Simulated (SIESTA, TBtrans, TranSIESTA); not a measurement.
# Green-function transport: K chain with one Li atom in line, part 4 of 4

How does K chain with one Li atom in line carry current as the voltage rises? The current runs along the third cell vector; the first and last atoms are layers of the leads.

SIESTA 5.4.2, TranSIESTA 5.4.2 and TBtrans 5.4.2; PBE, numerical atomic orbitals (SZP), PseudoDojo norm-conserving files converted to PSML; Green functions with half-infinite leads (the session's first sound run).

So far, transmission at the Fermi level: step 4 (T(E) at 0 V) 0.925; step 6 (bias 0.25 V) 0.916; step 8 (bias 0.5 V) 0.877; step 10 (bias 0.75 V) 0.763; step 12 (bias 1 V) 0.741.

### Step 14. Transmission and current under bias, bias 1.25 V

This step: PBE, numerical atomic orbitals (SZP), PseudoDojo norm-conserving files converted to PSML; open system by non-equilibrium Green functions (TBtrans 5.4.2).

TBT.fdf

```
TS.Voltage 1.25 eV
%block TBT.k
  1 0 0 0.0
  0 1 0 0.0
  0 0 1 0.0
%endblock TBT.k
%block TBT.Contour.line
  from -2.0125 eV to 2.0125 eV
  delta 0.025 eV
  method mid-rule
%endblock TBT.Contour.line
TBT.T.Bulk true
TBT.DOS.Gf true
TBT.T.Eig 3
TBT.Elecs.Eta 0.0001 eV
TBT.DOS.A true
TBT.Current.Orb true
%include DEV.fdf
```

Command:

```
OMP_NUM_THREADS=1 mpirun -n 4 tbtrans TBT.fdf > main.tbt1.25.out
```

Log:

```text
[set-up: chosen lines alone; mixer, timer, moment and ruler lines and repeats of a warning are left out throughout]
                           *  WELCOME TO TBtrans  *
reinit: Reading from file TBT.fdf
reinit: System Label: DEV
tbt: Number of transport k-points = 1
tbt: Electronic temperature (reference)             =  300.0000 K
tbt: Voltage                                        =    1.2500 Volts
tbt:           >> Electrodes <<
tbt: >> Left
tbt:   Chemical shift                               =    0.625000 eV
tbt:   Electronic temperature                       =  300.000000 K
[...]
tbt:   Chemical shift                               =   -0.625000 eV
tbt:   Electronic temperature                       =  300.000000 K
tbt:   Electrode self-energy imaginary Eta          =  0.1000E-03 eV
ts:              >> TBtrans contour <<
 Left principal cell is perfect!
 Right principal cell is perfect!
Region (5): [A]-device
  [ 3 -- 7 ]
  [ 1 -- 2 ]
  [ 3 -- 4 ]
  [ 8 -- 9 ]
  [ 6 -- 7 ]
Region (4): [TRI] device region
tbt: [memory] sum of electrode and sparse: 139.074 kB
tbt: Estimated file size of DEV.TBT.nc: 1.088 MB
[...]
Currents (ensure entire Fermi function window):
Left -> Right, V [V] / I [A]:  1.25000     V / 0.220166E-04 A
Left -> Right, V [V] / P [W]:  1.25000     V / -.665252E-05 W
```

Elapsed: 0.64 s, on 4 MPI ranks of Arm Neoverse V2, shared host; peak memory 0.2 GiB.

One spin; bias 1.25 V; set to 0 where a lead has no channel. Transmission against energy, zero at the mean Fermi level:

```csv
energy (eV),transmission
-2.000,0
-1.800,0
-1.600,0
-1.400,0
-1.200,0
-1.000,0
-0.800,0
-0.600,0
-0.400,0
-0.200,0
0.000,0.547
0.200,0.903
0.400,0.925
0.600,0.975
0.650,0.978
0.800,0.959
1.000,0.00719
1.200,1.9e-4
1.400,1.8e-4
1.600,0.236
1.800,0.277
2.000,0.266
```

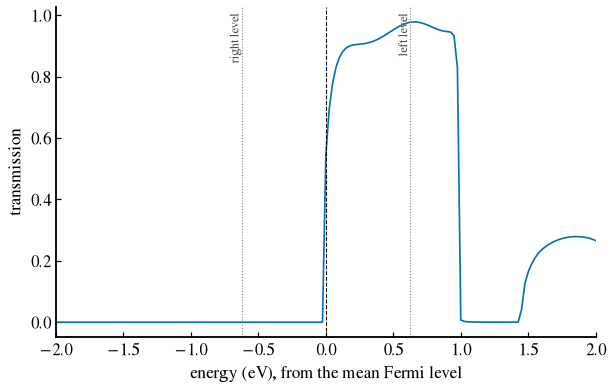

Transmission against energy.

The current is 44.0 μA for both spins, so I/V is 0.455 G0. TBtrans prints one spin, half of that.

### Step 15. The open system under bias, bias 1.5 V

This step: PBE, numerical atomic orbitals (SZP), PseudoDojo norm-conserving files converted to PSML; open system by non-equilibrium Green functions (TranSIESTA 5.4.2).

The bias moves on to 1.5 V from the last converged density.

DEV.fdf

```
SystemLabel DEV
NumberOfAtoms 9
NumberOfSpecies 2
%block ChemicalSpeciesLabel
  1 19 K
  2 3 Li
%endblock ChemicalSpeciesLabel
LatticeConstant 1.0 Ang
%block LatticeVectors
  9.000000 0.000000 0.000000
  0.000000 9.000000 0.000000
  0.000000 0.000000 35.721200
%endblock LatticeVectors
AtomicCoordinatesFormat Ang
%block AtomicCoordinatesAndAtomicSpecies
  4.500000 4.500000 2.050000 1
  4.500000 4.500000 6.150000 1
  4.500000 4.500000 10.250000 1
  4.500000 4.500000 14.350000 1
  4.500000 4.500000 17.860600 2
  4.500000 4.500000 21.371200 1
  4.500000 4.500000 25.471200 1
  4.500000 4.500000 29.571200 1
  4.500000 4.500000 33.671200 1
%endblock AtomicCoordinatesAndAtomicSpecies
XC.Functional GGA
XC.Authors PBE
PAO.BasisSize SZP
PAO.EnergyShift 0.01 Ry
PAO.SplitNorm 0.15
Mesh.Cutoff 300 Ry
ElectronicTemperature 300 K
Spin non-polarized
MaxSCFIterations 120
SCF.MustConverge true
SCF.DM.Tolerance 0.002
SCF.H.Tolerance 0.03 eV
TS.SCF.DM.Tolerance 0.0001
TS.SCF.H.Tolerance 3.675e-04 Ry
SCF.Mixer.Method Pulay
SCF.Mixer.Weight 0.1
SCF.Mixer.History 4
WriteMullikenPop 1
PAO.Polarization.NonPerturbative true
%block kgrid.MonkhorstPack
  1 0 0 0.0
  0 1 0 0.0
  0 0 5 0.0
%endblock kgrid.MonkhorstPack
%block TS.Elecs
  Left
  Right
%endblock TS.Elecs
%block TS.Elec.Left
  HS ELEC.TSHS
  DM-init bulk
  chemical-potential Left
  semi-inf-direction -A3
  electrode-position 1
  bulk true
  Eta 0.0001 eV
  Out-of-core true
  tbt.Out-of-core false
%endblock TS.Elec.Left
%block TS.Elec.Right
  HS ELEC.TSHS
  DM-init bulk
  chemical-potential Right
  semi-inf-direction +A3
  electrode-position end -1
  bulk true
  Eta 0.0001 eV
  Out-of-core true
  tbt.Out-of-core false
%endblock TS.Elec.Right
%block TS.ChemPots
  Left
  Right
%endblock TS.ChemPots
%block TS.ChemPot.Left
  mu V/2
  contour.eq
    begin
      C-Left
      T-Left
    end
%endblock TS.ChemPot.Left
%block TS.Contour.C-Left
  part circle
  from -70.0 eV + V/2 to -10 kT + V/2
  points 40
  method g-legendre
%endblock TS.Contour.C-Left
%block TS.Contour.T-Left
  part tail
  from prev to inf
  points 10
  method g-fermi
%endblock TS.Contour.T-Left
%block TS.ChemPot.Right
  mu -V/2
  contour.eq
    begin
      C-Right
      T-Right
    end
%endblock TS.ChemPot.Right
%block TS.Contour.C-Right
  part circle
  from -70.0 eV - V/2 to -10 kT - V/2
  points 40
  method g-legendre
%endblock TS.Contour.C-Right
%block TS.Contour.T-Right
  part tail
  from prev to inf
  points 10
  method g-fermi
%endblock TS.Contour.T-Right
TS.Elecs.Neglect.Principal true
TS.Contours.Eq.Pole 2.5 eV
%block TS.Contours.nEq
  neq
%endblock TS.Contours.nEq
%block TS.Contour.nEq.neq
  part line
  from -|V|/2 - 5 kT to |V|/2 + 5 kT
  delta 0.02 eV
  method mid-rule
%endblock TS.Contour.nEq.neq
SaveElectrostaticPotential true
DM.UseSaveDM true
SolutionMethod transiesta
TS.Voltage 1.5 eV
TS.SCF.dQ.Converge false
TS.Contours.nEq.Eta 0.005 eV
```

Command:

```
OMP_NUM_THREADS=1 mpirun -n 4 siesta DEV.fdf > main.scf1.5.out
```

Log:

```text
[...]
initatomlists: Number of atoms, orbitals, and projectors:      9    69   152
siesta: k-grid: Number of k-points = 3
ts: Voltage                                         =    1.5000 Volts
Attempting to read DM, EDM from TSDE file... Succeeded...
InitMesh: MESH = 96 x 96 x 384 = 3538944
[...]
iscf     Eharris(eV)        E_KS(eV)     FreeEng(eV)     dDmax    Ef(eV) dHmax(eV)
[...]
ts-scf:   12    -8308.824345    -8308.825585    -8308.825585  0.000809 -2.325368  0.012086
ts-q:    38.672    17.738     0.096    17.738     0.233 -0.261E+00
[...]
ts-q:    38.672    17.738     0.095    17.738     0.233 -0.261E+00
ts-scf:   15    -8308.815991    -8308.816445    -8308.816445  0.000094 -2.325368  0.001805
[...]
SCF Convergence by DM+H criterion
max |DM_out - DM_in|         :     0.0000942181
max |H_out - H_in|      (eV) :     0.0018052073
     Q(TS) - Q(dev)          :    -0.2610586524
SCF cycle converged after 15 iterations
Total charge                  [Q]  :     74.73894
Excess charge                [dQ]  : -2.61059E-01
siesta:         Total =   -6725.847786
siesta:         Fermi =      -2.325368
dhscf: Vacuum level (max, mean) =    0.687243   -0.291765 eV
Job completed
```

Elapsed: 18 s, on 4 MPI ranks; peak memory 1.2 GiB.

Electrostatic, mean over the points within 1.5 Å of the atoms' projections. Table of potential energy less that at 0 V, bias 1.5 V by z:

```csv
z (Å),"potential energy less that at 0 V, bias 1.5 V (eV)"
0.0,0.749
2.5,0.506
5.0,0.169
7.5,-0.434
10.0,-0.785
12.5,-0.436
15.0,-0.463
17.5,-0.624
20.0,-0.448
22.5,-0.580
25.0,-0.713
27.5,-0.755
30.0,-0.642
32.5,-0.601
35.0,-0.705
```

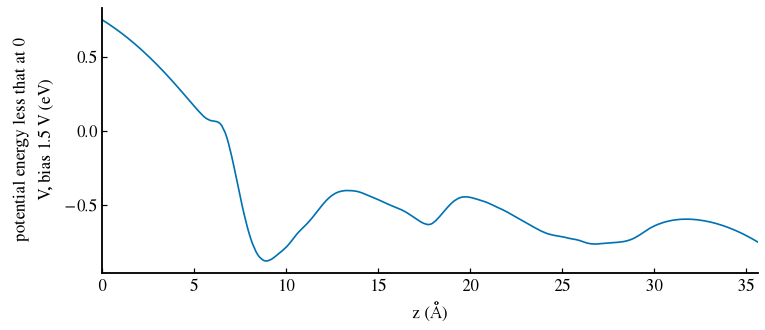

Potential energy less that at 0 V, bias 1.5 V, plotted against z.

The open region is not held to a fixed charge; it ends 0.26 electron under neutrality, which is much: levels can be shifted. The potential overshoots the leads' levels inside the junction.

### Step 16. The series together

The runs compared:

```csv
bias (V),excess charge of the open region (e)
0.25,-0.00332
0.5,-0.0207
0.75,-0.0862
1,-0.147
1.25,-0.203
1.5,-0.261
```

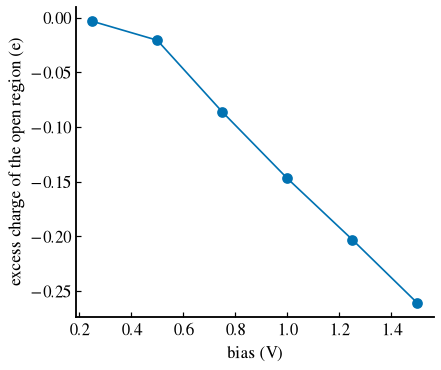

The series as plots.

The runs together. The potential energy less that at 0 V by z:

```csv
z (Å),0.25 (eV),0.5 (eV),0.75 (eV),1 (eV),1.25 (eV),1.5 (eV)
0.0,0.125,0.250,0.374,0.499,0.624,0.749
2.5,0.109,0.213,0.281,0.356,0.432,0.506
5.0,0.0950,0.172,0.158,0.163,0.169,0.169
7.5,0.0744,0.103,-0.0702,-0.190,-0.303,-0.434
10.0,0.0255,0.0307,-0.166,-0.416,-0.603,-0.785
12.5,0.0340,0.0747,0.0473,-0.111,-0.294,-0.436
15.0,-0.0131,-0.0383,-0.113,-0.196,-0.309,-0.463
17.5,-0.0127,-0.0434,-0.200,-0.363,-0.494,-0.624
20.0,0.0158,0.0311,-0.0374,-0.148,-0.285,-0.448
22.5,-0.0431,-0.101,-0.218,-0.338,-0.458,-0.580
25.0,-0.0457,-0.123,-0.273,-0.416,-0.559,-0.713
27.5,-0.0761,-0.181,-0.335,-0.486,-0.627,-0.755
30.0,-0.106,-0.218,-0.324,-0.434,-0.540,-0.642
32.5,-0.109,-0.218,-0.312,-0.410,-0.507,-0.601
35.0,-0.121,-0.242,-0.357,-0.473,-0.589,-0.705
```

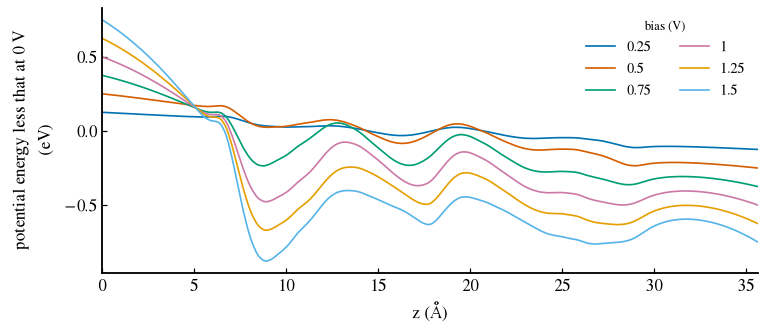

Potential energy less that at 0 V against z.

### Step 17. Transmission and current under bias, bias 1.5 V

This step: PBE, numerical atomic orbitals (SZP), PseudoDojo norm-conserving files converted to PSML; open system by non-equilibrium Green functions (TBtrans 5.4.2).

Changes to TBT.fdf since step 14:

```diff
@@ -1,2 +1,2 @@
-TS.Voltage 1.25 eV
+TS.Voltage 1.5 eV
 %block TBT.k
```

Command:

```
OMP_NUM_THREADS=1 mpirun -n 4 tbtrans TBT.fdf > main.tbt1.5.out
```

Log:

```text
[set-up: chosen lines alone; mixer, timer, moment and ruler lines and repeats of a warning are left out throughout]
                           *  WELCOME TO TBtrans  *
reinit: Reading from file TBT.fdf
reinit: System Label: DEV
tbt: Number of transport k-points = 1
tbt: Electronic temperature (reference)             =  300.0000 K
tbt: Voltage                                        =    1.5000 Volts
tbt:           >> Electrodes <<
tbt: >> Left
tbt:   Chemical shift                               =    0.750000 eV
tbt:   Electronic temperature                       =  300.000000 K
[...]
tbt:   Chemical shift                               =   -0.750000 eV
tbt:   Electronic temperature                       =  300.000000 K
tbt:   Electrode self-energy imaginary Eta          =  0.1000E-03 eV
ts:              >> TBtrans contour <<
 Left principal cell is perfect!
 Right principal cell is perfect!
Region (5): [A]-device
  [ 3 -- 7 ]
  [ 1 -- 2 ]
  [ 3 -- 4 ]
  [ 8 -- 9 ]
  [ 6 -- 7 ]
Region (4): [TRI] device region
tbt: [memory] sum of electrode and sparse: 139.074 kB
tbt: Estimated file size of DEV.TBT.nc: 1.088 MB
[...]
Currents (ensure entire Fermi function window):
Left -> Right, V [V] / I [A]:  1.50000     V / 0.207161E-04 A
Left -> Right, V [V] / P [W]:  1.50000     V / -.608886E-05 W
```

The job ended after 0.64 s (4 MPI ranks; peak memory 0.2 GiB).

One spin; bias 1.5 V; set to 0 where a lead has no channel. Transmission against energy, zero at the mean Fermi level:

```csv
energy (eV),transmission
-2.0000,0
-1.7500,0
-1.5000,0
-1.2500,0
-1.0000,0
-0.7500,0
-0.5000,0
-0.2500,0
0.0000,0
0.2500,0.756
0.5000,0.934
0.5500,0.941
0.7500,0.914
1.0000,3.3e-4
1.2500,1.3e-4
1.5000,0.234
1.7500,0.288
2.0000,0.301
```

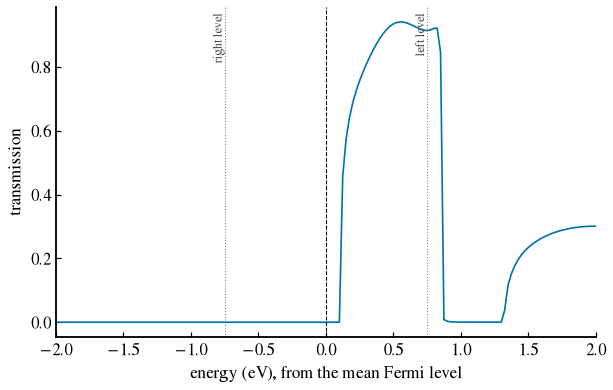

Transmission, plotted against energy.

The current is 41.4 μA for both spins, so I/V is 0.356 G0. TBtrans prints one spin, half of that. It rests on the potential of the step before, which overshoots the leads' levels, so it shares that doubt. By hand: Landauer's sum over the window from -0.75 to 0.75 eV: T at five even points is 0, 0, 0, 0.872, 0.914, Simpson's rule gives a mean of 0.367, and I ≈ 77.48 µS × 0.367 × 1.5 V = 42.6 μA, with sharp Fermi edges.

### Step 18. The series together

The runs compared:

```csv
bias (V),"current (A, both spins)"
0.25,1.77e-5
0.5,3.42e-5
0.75,3.88e-5
1,4.23e-5
1.25,4.40e-5
1.5,4.14e-5
```

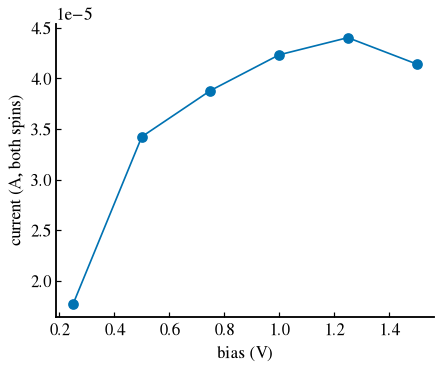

The series as plots.

The runs together. Table of transmission by energy, zero at the mean Fermi level:

```csv
energy (eV),0.25,0.5,0.75,1,1.25,1.5
-2.000,0,0,0,0,0,0
-1.500,0,0,0,0,0,0
-1.000,0,0,0,0,0,0
-0.500,0.604,0,0,0,0,0
0.000,0.916,0.877,0.763,0.741,0.547,0
0.500,0.983,0.990,0.997,0.971,0.953,0.934
0.775,1.000,1.000,0.996,0.994,0.964,0.916
0.825,1.000,1.000,0.998,0.992,0.955,0.921
0.900,0.999,0.999,1.000,0.984,0.947,0.00283
1.000,0.996,0.998,0.997,0.973,0.00719,3.3e-4
1.500,0.00397,4.8e-4,2.0e-4,1.8e-4,0.164,0.234
1.800,0.813,1.62,0.221,0.255,0.277,0.293
1.825,0.830,1.25,0.222,0.257,0.278,0.295
2.000,0.951,0.912,0.486,0.216,0.266,0.301
```

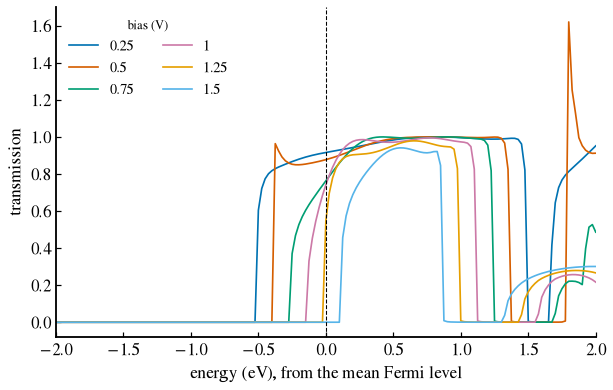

Transmission, plotted against energy.

### Step 19. The I-V curve

This step: PBE, numerical atomic orbitals (SZP), PseudoDojo norm-conserving files converted to PSML; open system by non-equilibrium Green functions (SIESTA post-processed).

The currents of all voltages are gathered, beside the estimate that a fixed zero-bias T(E) would give.

Current through one cell, both spins against bias:

```csv
bias (V),self-consistent (μA),from the zero-bias transmission (μA)
0.000,0,0
0.250,17.7,17.9
0.500,34.2,35.6
0.750,38.8,52.8
1.000,42.3,68.9
1.250,44.0,82.5
1.500,41.4,92.8
```

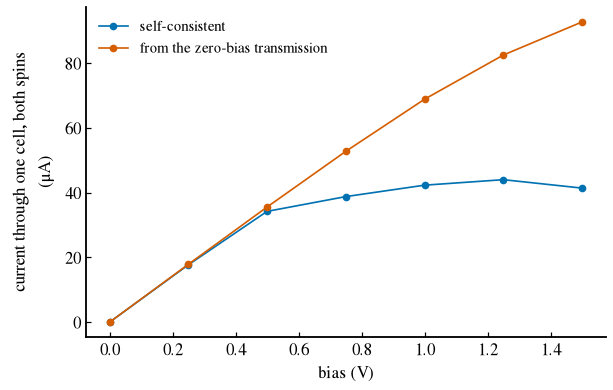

Current through one cell, both spins against bias.

### Step 20. What came out

```
conductance, first run      : 0.924 G₀
current at 1.5 V, first run : 41.4 μA
```

In words: The junction conducts 0.924 G0 at zero bias and carries 41.4 μA at 1.5 V. The junction passes 92 % of what the lead's channels allow, close to ballistic. At 1.5 V the self-consistent current is 0.45 times what the zero-bias transmission gives. The current falls with rising bias somewhere in the sweep (negative differential resistance); finite bands of thin leads often cause that. Under bias the potential overshoots the leads' levels inside the junction. The geometry stands as built, unrelaxed. The open region's charge is off by over 0.1 electron in 3 of the runs shown, so levels there can be shifted. The leads are evenly spaced chains of single atoms, an idealisation: real ones can dimerise or buckle, and some carry moments. Of the session's 24 records, 8 are not shown: repeated electrode runs and relaxations, cycles of the same form as earlier ones, some side tests of settings, or summaries that rest on unsound runs.

[Logs are printed without paths, hosts, clocks, repeated set-up lines and the standing remarks that a program may print on its own settings, such as how far it seeks lower states.]

[Hosts, paths, dates, database ids (printed as entryN), source tags and the programs' standing remarks are cut or masked in the printed files.]

[The hand estimate by Mott's formula is printed only where it lies within 25 % of the full integral.]
